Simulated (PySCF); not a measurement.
## Run report: C₄H₆F₂O₂, NMR shielding calculation

The run: NMR shielding calculation of C₄H₆F₂O₂, SMILES FC1(F)COCOC1. Method and program: GIAO wB97X-D/pcSseg-1 NMR shielding, non-relativistic, IEF-PCM chloroform (PySCF 2.14.0).

The geometry comes from this level: PBE0-D3(BJ)/def2-SVP. Figures and captions count atoms from 1; the log counts them from 0 in places.

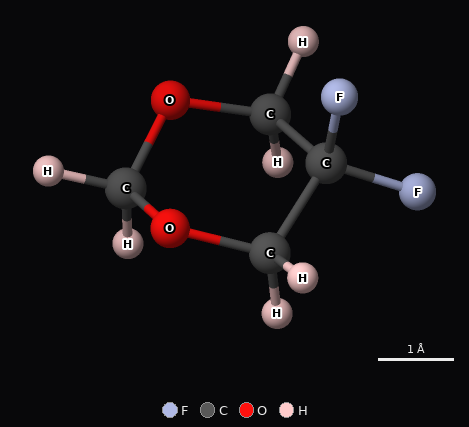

Figure 1. The structure as given in the input (ball-and-stick view, seen at a tilt). Bond lengths as drawn: C–C 1.52 Å, C–F 1.35 to 1.36 Å, C–H 1.10 to 1.12 Å and C–O 1.39 to 1.40 Å.

### Key numbers

| quantity | value |
| --- | --- |
| outcome | converged |
| total energy | −505.957098 hartree |
| HOMO | −9.93 eV |
| LUMO | 3.42 eV |
| dipole moment | 2.89 D |
| isotropic shielding, F | 314.1 to 321.7 ppm |
| isotropic shielding, C | 69.7 to 113.5 ppm |
| isotropic shielding, O | 277.9 to 278.0 ppm |
| isotropic shielding, H | 26.3 to 27.7 ppm |
| hardware | 1 CPU thread, shared host |
| wall time | 24 s |
| peak memory | 1 GiB |

### The input
```
{"job": {"xc": "wB97X-D", "basis": "pcSseg-1", "solvent": "chloroform", "kind": "nmr", "pop": true}, "charge": 0, "multiplicity": 1}
F     -1.849219     0.048080    -1.080519
C     -1.151463    -0.132129     0.063302
F     -2.041665    -0.437754     1.039151
C     -0.419480     1.149892     0.424892
O      0.658835     1.355358    -0.444191
C      1.514819     0.258961    -0.477031
O      0.886957    -0.892716    -0.941272
C     -0.170350    -1.280119    -0.109019
H     -0.085101     1.067318     1.478382
H     -1.106932     2.002390     0.335369
H      1.932178     0.076265     0.541017
H      2.324196     0.496292    -1.178687
H      0.189182    -1.576560     0.896707
H     -0.682636    -2.135749    -0.570268
```

The first line tells a small driver script what to run in PySCF; the rest is the geometry in Å.

Run as:
```bash
OMP_NUM_THREADS=1 python <driver script> task.json out
```

### Output
```
coarse grid: 12408 points
cycle   1  E = -505.6760855384  dE =  1.626e+00  |g| = 1.070e+00  |ddm| = 3.223e+00
cycle   2  E = -505.6389572991  dE =  3.713e-02  |g| = 1.233e+00  |ddm| = 1.164e+00
cycle   3  E = -505.8742799290  dE = -2.353e-01  |g| = 5.162e-02  |ddm| = 6.157e-01
cycle   4  E = -505.8747363123  dE = -4.564e-04  |g| = 2.266e-02  |ddm| = 4.580e-02
cycle   5  E = -505.8748217071  dE = -8.539e-05  |g| = 8.070e-03  |ddm| = 1.947e-02
cycle   6  E = -505.8748322305  dE = -1.052e-05  |g| = 1.972e-03  |ddm| = 5.811e-03
cycle   7  E = -505.8748329898  dE = -7.593e-07  |g| = 4.673e-04  |ddm| = 1.927e-03
final grid: 122688 points
cycle   8  E = -505.9570880753  dE = -1.876e-04  |g| = 7.713e-03  |ddm| = 4.200e-02
cycle   9  E = -505.9570898470  dE = -1.772e-06  |g| = 7.686e-03  |ddm| = 9.007e-03
cycle  10  E = -505.9570977058  dE = -7.859e-06  |g| = 6.560e-04  |ddm| = 3.667e-03
cycle  11  E = -505.9570978033  dE = -9.753e-08  |g| = 3.137e-04  |ddm| = 1.002e-03
cycle  12  E = -505.9570978255  dE = -2.218e-08  |g| = 4.199e-05  |ddm| = 3.096e-04
cycle  13  E = -505.9570978261  dE = -6.255e-10  |g| = 2.199e-05  |ddm| = 8.988e-05
```

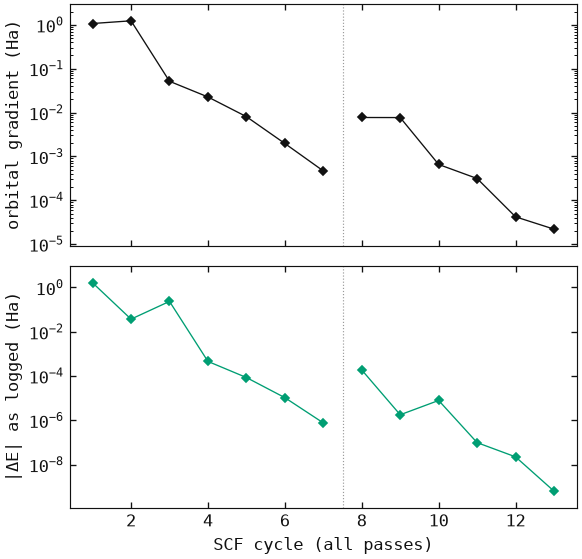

Figure 2. Convergence of the self-consistent field: orbital gradient and size of the energy change against the SCF cycle. The dotted line marks the change from a coarse to the final integration grid. The first 7 cycles use a coarse grid, the final grid takes over at cycle 8, and the field converges after 13 cycles in all.

```
converged SCF energy = -505.9570978261

GIAO shielding tensors (ppm)
atom      isotropic    diamagn.    paramagn.     s11        s22        s33       span
  0 F      314.068     475.630    -161.562    246.425    324.056    371.724    125.299
  1 C       69.727     247.373    -177.647     55.535     55.763     97.882     42.347
  2 F      321.749     473.035    -151.285    223.269    345.038    396.942    173.673
  3 C      113.481     247.163    -133.682     93.358    104.068    143.018     49.660
  4 O      278.017     396.944    -118.927    206.113    309.179    318.758    112.644
  5 C       91.205     243.005    -151.800     70.078     93.956    109.580     39.501
  6 O      277.878     396.949    -119.071    205.991    309.337    318.307    112.315
  7 C      113.442     247.207    -133.765     93.217    104.033    143.076     49.859
  8 H       27.747      29.770      -2.023     24.080     27.551     31.611      7.530
  9 H       27.191      27.986      -0.796     23.627     26.516     31.429      7.802
 10 H       26.863      29.069      -2.206     22.138     26.547     31.904      9.766
 11 H       26.348      27.257      -0.909     22.032     25.325     31.686      9.654
 12 H       27.749      29.781      -2.032     24.097     27.544     31.608      7.511
 13 H       27.191      27.989      -0.798     23.627     26.509     31.437      7.810
```

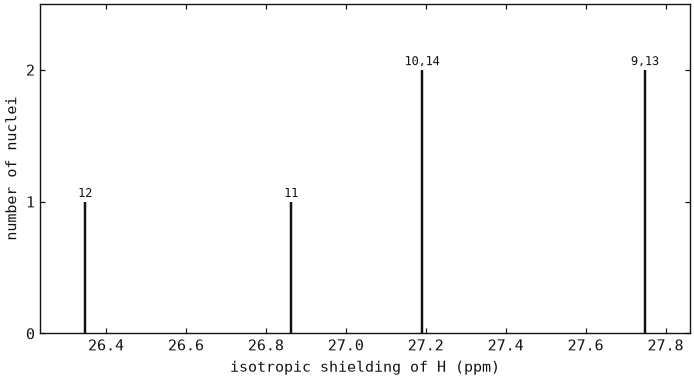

Figure 3. Isotropic shieldings of the hydrogen nuclei in this fixed geometry, labelled by atom number; shielding grows to the right, so chemical shift grows to the left. The least shielded is H12 (26.3 ppm), the most shielded H13 (27.7 ppm).

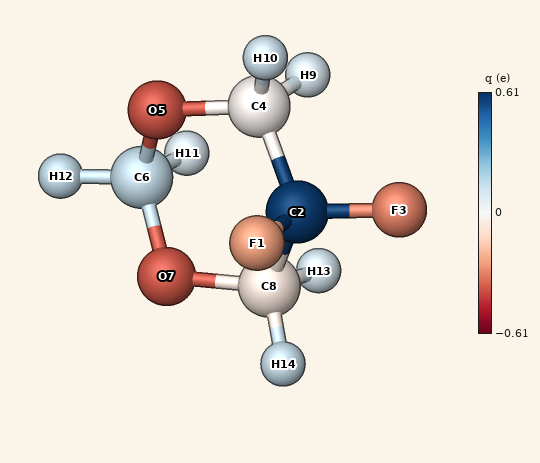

Figure 4. ESP-fitted charges, as the colour of each atom (ball-and-stick view, seen at a tilt; atoms are numbered from 1 in the order of the input). By element: F −0.30 to −0.25, C −0.06 to +0.58, O −0.38 to −0.37 and H +0.09 to +0.14 e.

Hardware used: one thread of Intel Xeon Platinum 8488C. The machine was shared with other jobs.
